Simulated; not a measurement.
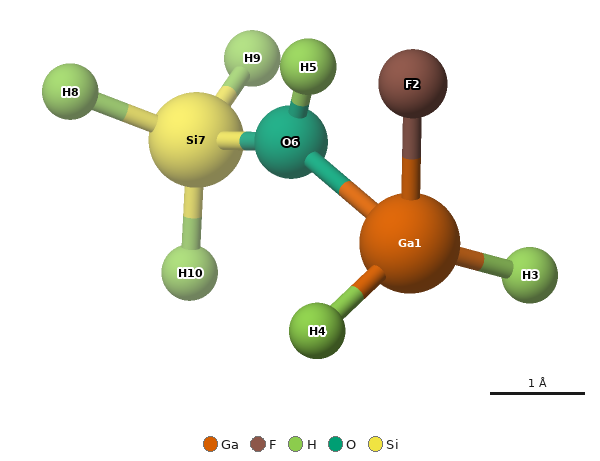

*The input geometry (ball-and-stick view, seen at an oblique angle; atoms are numbered from 1 in the order of the input). Sticks mark near contacts.*

Run report: GaSiH$_{6}$OF, molecular dynamics (part 1 of 3)

System: GaSiH$_{6}$OF.
Method: RKS B3LYP/def2-SVP.

It belongs to a series of runs on one base structure; here: dynamics from the highest image of the converged band. Figures and captions count atoms from 1; the log counts them from 0 in places.

## What the program printed
```
Engine: dft, aarch64-unknown-linux-gnu
Functional definition: B3LYP
  parameter a0 = 0.2
  parameter ax = 0.72
  parameter ac = 0.81
  exchange = (1 - a0 - ax)*slater_x + ax*b88_x + a0*exact_x
  correlation = (1 - ac)*vwn_rpa_c + ac*lyp_c
1118 factors; integrals over basis functions are off by at most 5.2e-4 eV
mean field evaluation 1: about -65103.0448 eV, gradient 5.9e1 eV
mean field evaluation 2: about -65091.6695 eV, gradient 1.0e2 eV
mean field evaluation 4: about -65108.4472 eV, gradient 4.2e0 eV
mean field evaluation 8: about -65108.4723 eV, gradient 3.2e-2 eV
mean field -65108.47226475 eV, -2392.6922236218 hartree, gradient 3.7e-5 eV, S^2 0.000000; 0 other end points of the search recorded, 0 dependent functions left out
the calculation of the forces begins
reference -65108.47255293 eV, -2392.6922342126 hartree; 34, 34 occupied and 74, 74 virtual orbitals, 1118 factors
md step     0: t =     0.00 fs  T =   300.0 K  F+E_penalty+E_count = -65108.47226475 eV  E_kin = 0.310224 eV  conserved = -65108.16204075 eV  (24 SCF iters)
these checks for a lower state are left out or cut short: starts, cluster_reference, orbital_swaps, neighbouring_geometries, increment
1118 factors; integrals over basis functions are off by at most 5.1e-4 eV
mean field evaluation 16: about -65108.4647 eV, gradient 1.6e-3 eV
mean field -65108.46718403 eV, -2392.6920369090 hartree, gradient 8.4e-5 eV, S^2 0.000000; 0 other end points of the search recorded, 0 dependent functions left out
the calculation of the forces begins
reference -65108.46747221 eV, -2392.6920474996 hartree; 34, 34 occupied and 74, 74 virtual orbitals, 1118 factors
md step     1: t =     0.50 fs  T =   295.2 K  F+E_penalty+E_count = -65108.46718403 eV  E_kin = 0.305209 eV  conserved = -65108.16197510 eV  (27 SCF iters)
[... from here on the SCF iterations and repeated set-up lines of each step are left out, up to the last step ...]
md step     2: t =     1.00 fs  T =   281.5 K  F+E_penalty+E_count = -65108.45289555 eV  E_kin = 0.291079 eV  conserved = -65108.16181683 eV  (27 SCF iters)
md step     3: t =     1.50 fs  T =   261.3 K  F+E_penalty+E_count = -65108.43183799 eV  E_kin = 0.270232 eV  conserved = -65108.16160610 eV  (27 SCF iters)
md step     4: t =     2.00 fs  T =   237.8 K  F+E_penalty+E_count = -65108.40728893 eV  E_kin = 0.245892 eV  conserved = -65108.16139696 eV  (27 SCF iters)
md step     5: t =     2.50 fs  T =   214.0 K  F+E_penalty+E_count = -65108.38255288 eV  E_kin = 0.221324 eV  conserved = -65108.16122911 eV  (27 SCF iters)
md step     6: t =     3.00 fs  T =   192.6 K  F+E_penalty+E_count = -65108.36027844 eV  E_kin = 0.199151 eV  conserved = -65108.16112736 eV  (27 SCF iters)
md step     7: t =     3.50 fs  T =   175.0 K  F+E_penalty+E_count = -65108.34209559 eV  E_kin = 0.181009 eV  conserved = -65108.16108709 eV  (27 SCF iters)
md step     8: t =     4.00 fs  T =   162.1 K  F+E_penalty+E_count = -65108.32866655 eV  E_kin = 0.167577 eV  conserved = -65108.16108911 eV  (27 SCF iters)
md step     9: t =     4.50 fs  T =   153.6 K  F+E_penalty+E_count = -65108.31997636 eV  E_kin = 0.158864 eV  conserved = -65108.16111218 eV  (27 SCF iters)
md step    10: t =     5.00 fs  T =   149.4 K  F+E_penalty+E_count = -65108.31565404 eV  E_kin = 0.154510 eV  conserved = -65108.16114426 eV  (27 SCF iters)
md step    11: t =     5.50 fs  T =   148.9 K  F+E_penalty+E_count = -65108.31516820 eV  E_kin = 0.153985 eV  conserved = -65108.16118308 eV  (27 SCF iters)
md step    12: t =     6.00 fs  T =   151.5 K  F+E_penalty+E_count = -65108.31787126 eV  E_kin = 0.156639 eV  conserved = -65108.16123210 eV  (27 SCF iters)
md step    13: t =     6.50 fs  T =   156.3 K  F+E_penalty+E_count = -65108.32294680 eV  E_kin = 0.161649 eV  conserved = -65108.16129767 eV  (27 SCF iters)
md step    14: t =     7.00 fs  T =   162.4 K  F+E_penalty+E_count = -65108.32932897 eV  E_kin = 0.167948 eV  conserved = -65108.16138138 eV  (27 SCF iters)
md step    15: t =     7.50 fs  T =   168.5 K  F+E_penalty+E_count = -65108.33567129 eV  E_kin = 0.174192 eV  conserved = -65108.16147957 eV  (27 SCF iters)
md step    16: t =     8.00 fs  T =   172.9 K  F+E_penalty+E_count = -65108.34040510 eV  E_kin = 0.178822 eV  conserved = -65108.16158291 eV  (27 SCF iters)
md step    17: t =     8.50 fs  T =   174.3 K  F+E_penalty+E_count = -65108.34191378 eV  E_kin = 0.180238 eV  conserved = -65108.16167542 eV  (25 SCF iters)
md step    18: t =     9.00 fs  T =   171.3 K  F+E_penalty+E_count = -65108.33881926 eV  E_kin = 0.177089 eV  conserved = -65108.16173031 eV  (27 SCF iters)
md step    19: t =     9.50 fs  T =   163.1 K  F+E_penalty+E_count = -65108.33036188 eV  E_kin = 0.168637 eV  conserved = -65108.16172502 eV  (28 SCF iters)
md step    20: t =    10.00 fs  T =   150.0 K  F+E_penalty+E_count = -65108.31674926 eV  E_kin = 0.155103 eV  conserved = -65108.16164583 eV  (28 SCF iters)
md step    21: t =    10.50 fs  T =   133.3 K  F+E_penalty+E_count = -65108.29935134 eV  E_kin = 0.137853 eV  conserved = -65108.16149819 eV  (27 SCF iters)
md step    22: t =    11.00 fs  T =   115.4 K  F+E_penalty+E_count = -65108.28059521 eV  E_kin = 0.119284 eV  conserved = -65108.16131083 eV  (27 SCF iters)
md step    23: t =    11.50 fs  T =    99.0 K  F+E_penalty+E_count = -65108.26350467 eV  E_kin = 0.102377 eV  conserved = -65108.16112771 eV  (27 SCF iters)
md step    24: t =    12.00 fs  T =    87.0 K  F+E_penalty+E_count = -65108.25099348 eV  E_kin = 0.089996 eV  conserved = -65108.16099711 eV  (27 SCF iters)
md step    25: t =    12.50 fs  T =    81.4 K  F+E_penalty+E_count = -65108.24513607 eV  E_kin = 0.084187 eV  conserved = -65108.16094918 eV  (24 SCF iters)
md step    26: t =    13.00 fs  T =    82.9 K  F+E_penalty+E_count = -65108.24669684 eV  E_kin = 0.085707 eV  conserved = -65108.16098951 eV  (25 SCF iters)
md step    27: t =    13.50 fs  T =    90.9 K  F+E_penalty+E_count = -65108.25504880 eV  E_kin = 0.093949 eV  conserved = -65108.16109948 eV  (23 SCF iters)
md step    28: t =    14.00 fs  T =   103.7 K  F+E_penalty+E_count = -65108.26845775 eV  E_kin = 0.107209 eV  conserved = -65108.16124897 eV  (27 SCF iters)
md step    29: t =    14.50 fs  T =   119.1 K  F+E_penalty+E_count = -65108.28456750 eV  E_kin = 0.123164 eV  conserved = -65108.16140312 eV  (28 SCF iters)
md step    30: t =    15.00 fs  T =   134.8 K  F+E_penalty+E_count = -65108.30092978 eV  E_kin = 0.139395 eV  conserved = -65108.16153441 eV  (28 SCF iters)
md step    31: t =    15.50 fs  T =   148.7 K  F+E_penalty+E_count = -65108.31543587 eV  E_kin = 0.153812 eV  conserved = -65108.16162393 eV  (27 SCF iters)
md step    32: t =    16.00 fs  T =   159.5 K  F+E_penalty+E_count = -65108.32659244 eV  E_kin = 0.164925 eV  conserved = -65108.16166744 eV  (27 SCF iters)
md step    33: t =    16.50 fs  T =   166.3 K  F+E_penalty+E_count = -65108.33360177 eV  E_kin = 0.171931 eV  conserved = -65108.16167122 eV  (27 SCF iters)
md step    34: t =    17.00 fs  T =   168.9 K  F+E_penalty+E_count = -65108.33627736 eV  E_kin = 0.174630 eV  conserved = -65108.16164782 eV  (28 SCF iters)
md step    35: t =    17.50 fs  T =   167.5 K  F+E_penalty+E_count = -65108.33485775 eV  E_kin = 0.173247 eV  conserved = -65108.16161078 eV  (28 SCF iters)
md step    36: t =    18.00 fs  T =   162.7 K  F+E_penalty+E_count = -65108.32981215 eV  E_kin = 0.168244 eV  conserved = -65108.16156801 eV  (25 SCF iters)
md step    37: t =    18.50 fs  T =   154.9 K  F+E_penalty+E_count = -65108.32173307 eV  E_kin = 0.160214 eV  conserved = -65108.16151876 eV  (27 SCF iters)
md step    38: t =    19.00 fs  T =   145.0 K  F+E_penalty+E_count = -65108.31135948 eV  E_kin = 0.149903 eV  conserved = -65108.16145666 eV  (27 SCF iters)
md step    39: t =    19.50 fs  T =   133.8 K  F+E_penalty+E_count = -65108.29968365 eV  E_kin = 0.138309 eV  conserved = -65108.16137474 eV  (28 SCF iters)
md step    40: t =    20.00 fs  T =   122.6 K  F+E_penalty+E_count = -65108.28802618 eV  E_kin = 0.126749 eV  conserved = -65108.16127750 eV  (28 SCF iters)
md step    41: t =    20.50 fs  T =   112.9 K  F+E_penalty+E_count = -65108.27793391 eV  E_kin = 0.116749 eV  conserved = -65108.16118534 eV  (29 SCF iters)
md step    42: t =    21.00 fs  T =   106.1 K  F+E_penalty+E_count = -65108.27086031 eV  E_kin = 0.109735 eV  conserved = -65108.16112531 eV  (25 SCF iters)
md step    43: t =    21.50 fs  T =   103.1 K  F+E_penalty+E_count = -65108.26775583 eV  E_kin = 0.106642 eV  conserved = -65108.16111410 eV  (24 SCF iters)
md step    44: t =    22.00 fs  T =   104.1 K  F+E_penalty+E_count = -65108.26880431 eV  E_kin = 0.107655 eV  conserved = -65108.16114904 eV  (23 SCF iters)
md step    45: t =    22.50 fs  T =   108.6 K  F+E_penalty+E_count = -65108.27346652 eV  E_kin = 0.112258 eV  conserved = -65108.16120856 eV  (24 SCF iters)
md step    46: t =    23.00 fs  T =   115.6 K  F+E_penalty+E_count = -65108.28080584 eV  E_kin = 0.119538 eV  conserved = -65108.16126824 eV  (23 SCF iters)
md step    47: t =    23.50 fs  T =   124.3 K  F+E_penalty+E_count = -65108.28987885 eV  E_kin = 0.128567 eV  conserved = -65108.16131155 eV  (27 SCF iters)
md step    48: t =    24.00 fs  T =   134.1 K  F+E_penalty+E_count = -65108.29998269 eV  E_kin = 0.138645 eV  conserved = -65108.16133817 eV  (27 SCF iters)
md step    49: t =    24.50 fs  T =   144.4 K  F+E_penalty+E_count = -65108.31066400 eV  E_kin = 0.149301 eV  conserved = -65108.16136278 eV  (27 SCF iters)
md step    50: t =    25.00 fs  T =   154.9 K  F+E_penalty+E_count = -65108.32153744 eV  E_kin = 0.160141 eV  conserved = -65108.16139667 eV  (27 SCF iters)
md step    51: t =    25.50 fs  T =   165.0 K  F+E_penalty+E_count = -65108.33208325 eV  E_kin = 0.170633 eV  conserved = -65108.16144979 eV  (27 SCF iters)
md step    52: t =    26.00 fs  T =   174.1 K  F+E_penalty+E_count = -65108.34151544 eV  E_kin = 0.179997 eV  conserved = -65108.16151865 eV  (27 SCF iters)
md step    53: t =    26.50 fs  T =   181.1 K  F+E_penalty+E_count = -65108.34882144 eV  E_kin = 0.187232 eV  conserved = -65108.16158956 eV  (27 SCF iters)
md step    54: t =    27.00 fs  T =   185.0 K  F+E_penalty+E_count = -65108.35296794 eV  E_kin = 0.191327 eV  conserved = -65108.16164085 eV  (27 SCF iters)
md step    55: t =    27.50 fs  T =   185.3 K  F+E_penalty+E_count = -65108.35323252 eV  E_kin = 0.191583 eV  conserved = -65108.16164919 eV  (26 SCF iters)
md step    56: t =    28.00 fs  T =   181.8 K  F+E_penalty+E_count = -65108.34956656 eV  E_kin = 0.187970 eV  conserved = -65108.16159679 eV  (27 SCF iters)
md step    57: t =    28.50 fs  T =   175.4 K  F+E_penalty+E_count = -65108.34286422 eV  E_kin = 0.181382 eV  conserved = -65108.16148210 eV  (29 SCF iters)
md step    58: t =    29.00 fs  T =   167.9 K  F+E_penalty+E_count = -65108.33498609 eV  E_kin = 0.173662 eV  conserved = -65108.16132397 eV  (29 SCF iters)
md step    59: t =    29.50 fs  T =   161.8 K  F+E_penalty+E_count = -65108.32844263 eV  E_kin = 0.167278 eV  conserved = -65108.16116473 eV  (29 SCF iters)
md step    60: t =    30.00 fs  T =   159.3 K  F+E_penalty+E_count = -65108.32574003 eV  E_kin = 0.164684 eV  conserved = -65108.16105583 eV  (29 SCF iters)
md step    61: t =    30.50 fs  T =   162.0 K  F+E_penalty+E_count = -65108.32858996 eV  E_kin = 0.167553 eV  conserved = -65108.16103690 eV  (29 SCF iters)
md step    62: t =    31.00 fs  T =   170.4 K  F+E_penalty+E_count = -65108.33730647 eV  E_kin = 0.176191 eV  conserved = -65108.16111575 eV  (29 SCF iters)
md step    63: t =    31.50 fs  T =   183.2 K  F+E_penalty+E_count = -65108.35068115 eV  E_kin = 0.189416 eV  conserved = -65108.16126512 eV  (26 SCF iters)
md step    64: t =    32.00 fs  T =   198.2 K  F+E_penalty+E_count = -65108.36639192 eV  E_kin = 0.204955 eV  conserved = -65108.16143713 eV  (26 SCF iters)
md step    65: t =    32.50 fs  T =   212.9 K  F+E_penalty+E_count = -65108.38172918 eV  E_kin = 0.220144 eV  conserved = -65108.16158559 eV  (27 SCF iters)
md step    66: t =    33.00 fs  T =   225.0 K  F+E_penalty+E_count = -65108.39430404 eV  E_kin = 0.232619 eV  conserved = -65108.16168488 eV  (26 SCF iters)
md step    67: t =    33.50 fs  T =   232.8 K  F+E_penalty+E_count = -65108.40247893 eV  E_kin = 0.240750 eV  conserved = -65108.16172895 eV  (26 SCF iters)
md step    68: t =    34.00 fs  T =   235.7 K  F+E_penalty+E_count = -65108.40547492 eV  E_kin = 0.243748 eV  conserved = -65108.16172706 eV  (26 SCF iters)
md step    69: t =    34.50 fs  T =   233.6 K  F+E_penalty+E_count = -65108.40323678 eV  E_kin = 0.241542 eV  conserved = -65108.16169461 eV  (26 SCF iters)
md step    70: t =    35.00 fs  T =   226.8 K  F+E_penalty+E_count = -65108.39619647 eV  E_kin = 0.234550 eV  conserved = -65108.16164644 eV  (26 SCF iters)
md step    71: t =    35.50 fs  T =   216.1 K  F+E_penalty+E_count = -65108.38504737 eV  E_kin = 0.223454 eV  conserved = -65108.16159370 eV  (26 SCF iters)
md step    72: t =    36.00 fs  T =   202.2 K  F+E_penalty+E_count = -65108.37059021 eV  E_kin = 0.209052 eV  conserved = -65108.16153810 eV  (27 SCF iters)
md step    73: t =    36.50 fs  T =   185.9 K  F+E_penalty+E_count = -65108.35369018 eV  E_kin = 0.192215 eV  conserved = -65108.16147508 eV  (28 SCF iters)
md step    74: t =    37.00 fs  T =   168.2 K  F+E_penalty+E_count = -65108.33533443 eV  E_kin = 0.173936 eV  conserved = -65108.16139860 eV  (27 SCF iters)
md step    75: t =    37.50 fs  T =   150.3 K  F+E_penalty+E_count = -65108.31674594 eV  E_kin = 0.155444 eV  conserved = -65108.16130147 eV  (25 SCF iters)
md step    76: t =    38.00 fs  T =   133.7 K  F+E_penalty+E_count = -65108.29948362 eV  E_kin = 0.138298 eV  conserved = -65108.16118569 eV  (26 SCF iters)
md step    77: t =    38.50 fs  T =   120.2 K  F+E_penalty+E_count = -65108.28539766 eV  E_kin = 0.124330 eV  conserved = -65108.16106726 eV  (23 SCF iters)
md step    78: t =    39.00 fs  T =   111.6 K  F+E_penalty+E_count = -65108.27635478 eV  E_kin = 0.115377 eV  conserved = -65108.16097812 eV  (24 SCF iters)
md step    79: t =    39.50 fs  T =   109.1 K  F+E_penalty+E_count = -65108.27374319 eV  E_kin = 0.112791 eV  conserved = -65108.16095267 eV  (24 SCF iters)
md step    80: t =    40.00 fs  T =   113.1 K  F+E_penalty+E_count = -65108.27794474 eV  E_kin = 0.116934 eV  conserved = -65108.16101057 eV  (24 SCF iters)
md step    81: t =    40.50 fs  T =   122.7 K  F+E_penalty+E_count = -65108.28803954 eV  E_kin = 0.126896 eV  conserved = -65108.16114372 eV  (24 SCF iters)
md step    82: t =    41.00 fs  T =   136.0 K  F+E_penalty+E_count = -65108.30192986 eV  E_kin = 0.140609 eV  conserved = -65108.16132122 eV  (27 SCF iters)
md step    83: t =    41.50 fs  T =   150.2 K  F+E_penalty+E_count = -65108.31683195 eV  E_kin = 0.155333 eV  conserved = -65108.16149932 eV  (28 SCF iters)
md step    84: t =    42.00 fs  T =   162.7 K  F+E_penalty+E_count = -65108.32993025 eV  E_kin = 0.168282 eV  conserved = -65108.16164875 eV  (27 SCF iters)
md step    85: t =    42.50 fs  T =   171.3 K  F+E_penalty+E_count = -65108.33890155 eV  E_kin = 0.177154 eV  conserved = -65108.16174777 eV  (27 SCF iters)
md step    86: t =    43.00 fs  T =   174.5 K  F+E_penalty+E_count = -65108.34223559 eV  E_kin = 0.180444 eV  conserved = -65108.16179170 eV  (28 SCF iters)
md step    87: t =    43.50 fs  T =   171.7 K  F+E_penalty+E_count = -65108.33932964 eV  E_kin = 0.177549 eV  conserved = -65108.16178064 eV  (28 SCF iters)
md step    88: t =    44.00 fs  T =   163.2 K  F+E_penalty+E_count = -65108.33046983 eV  E_kin = 0.168751 eV  conserved = -65108.16171916 eV  (27 SCF iters)
md step    89: t =    44.50 fs  T =   150.0 K  F+E_penalty+E_count = -65108.31675058 eV  E_kin = 0.155137 eV  conserved = -65108.16161317 eV  (27 SCF iters)
md step    90: t =    45.00 fs  T =   133.9 K  F+E_penalty+E_count = -65108.29995824 eV  E_kin = 0.138486 eV  conserved = -65108.16147268 eV  (27 SCF iters)
md step    91: t =    45.50 fs  T =   117.1 K  F+E_penalty+E_count = -65108.28239610 eV  E_kin = 0.121083 eV  conserved = -65108.16131350 eV  (27 SCF iters)
md step    92: t =    46.00 fs  T =   102.0 K  F+E_penalty+E_count = -65108.26663293 eV  E_kin = 0.105477 eV  conserved = -65108.16115580 eV  (27 SCF iters)
md step    93: t =    46.50 fs  T =    91.1 K  F+E_penalty+E_count = -65108.25518730 eV  E_kin = 0.094165 eV  conserved = -65108.16102194 eV  (27 SCF iters)
md step    94: t =    47.00 fs  T =    86.3 K  F+E_penalty+E_count = -65108.25018169 eV  E_kin = 0.089247 eV  conserved = -65108.16093447 eV  (23 SCF iters)
md step    95: t =    47.50 fs  T =    89.1 K  F+E_penalty+E_count = -65108.25299930 eV  E_kin = 0.092086 eV  conserved = -65108.16091299 eV  (25 SCF iters)
md step    96: t =    48.00 fs  T =    99.6 K  F+E_penalty+E_count = -65108.26397267 eV  E_kin = 0.103000 eV  conserved = -65108.16097287 eV  (24 SCF iters)
md step    97: t =    48.50 fs  T =   117.0 K  F+E_penalty+E_count = -65108.28214022 eV  E_kin = 0.121021 eV  conserved = -65108.16111883 eV  (28 SCF iters)
md step    98: t =    49.00 fs  T =   139.1 K  F+E_penalty+E_count = -65108.30517283 eV  E_kin = 0.143837 eV  conserved = -65108.16133541 eV  (27 SCF iters)
md step    99: t =    49.50 fs  T =   162.5 K  F+E_penalty+E_count = -65108.32961704 eV  E_kin = 0.168034 eV  conserved = -65108.16158258 eV  (27 SCF iters)
md step   100: t =    50.00 fs  T =   183.5 K  F+E_penalty+E_count = -65108.35152540 eV  E_kin = 0.189723 eV  conserved = -65108.16180218 eV  (27 SCF iters)
md step   101: t =    50.50 fs  T =   198.6 K  F+E_penalty+E_count = -65108.36735362 eV  E_kin = 0.205413 eV  conserved = -65108.16194048 eV  (27 SCF iters)
md step   102: t =    51.00 fs  T =   205.8 K  F+E_penalty+E_count = -65108.37480668 eV  E_kin = 0.212840 eV  conserved = -65108.16196712 eV  (27 SCF iters)
md step   103: t =    51.50 fs  T =   204.5 K  F+E_penalty+E_count = -65108.37332376 eV  E_kin = 0.211438 eV  conserved = -65108.16188566 eV  (27 SCF iters)
md step   104: t =    52.00 fs  T =   195.7 K  F+E_penalty+E_count = -65108.36405328 eV  E_kin = 0.202327 eV  conserved = -65108.16172594 eV  (27 SCF iters)
md step   105: t =    52.50 fs  T =   181.7 K  F+E_penalty+E_count = -65108.34940466 eV  E_kin = 0.187873 eV  conserved = -65108.16153154 eV  (28 SCF iters)
md step   106: t =    53.00 fs  T =   165.4 K  F+E_penalty+E_count = -65108.33237999 eV  E_kin = 0.171036 eV  conserved = -65108.16134427 eV  (28 SCF iters)
md step   107: t =    53.50 fs  T =   149.6 K  F+E_penalty+E_count = -65108.31590991 eV  E_kin = 0.154714 eV  conserved = -65108.16119599 eV  (28 SCF iters)
md step   108: t =    54.00 fs  T =   136.6 K  F+E_penalty+E_count = -65108.30234185 eV  E_kin = 0.141240 eV  conserved = -65108.16110232 eV  (23 SCF iters)
md step   109: t =    54.50 fs  T =   127.7 K  F+E_penalty+E_count = -65108.29316638 eV  E_kin = 0.132101 eV  conserved = -65108.16106559 eV  (23 SCF iters)
md step   110: t =    55.00 fs  T =   123.7 K  F+E_penalty+E_count = -65108.28898344 eV  E_kin = 0.127910 eV  conserved = -65108.16107366 eV  (24 SCF iters)
md step   111: t =    55.50 fs  T =   124.3 K  F+E_penalty+E_count = -65108.28968391 eV  E_kin = 0.128576 eV  conserved = -65108.16110755 eV  (23 SCF iters)
md step   112: t =    56.00 fs  T =   129.2 K  F+E_penalty+E_count = -65108.29474853 eV  E_kin = 0.133600 eV  conserved = -65108.16114842 eV  (24 SCF iters)
```

The B3LYP/def2-SVP dynamics run behind this (10 atoms in its input) took 16 min on 2 threads of Arm Neoverse N1, with a peak memory of 0.25 GiB. Launch command: `dft run input.yaml --threads 2 --pin off --max-ram 3072MiB --backend cpu --events-out ev --progress --plain --runs-dir out`. The host was shared, so the time is rough. The program was a development build.
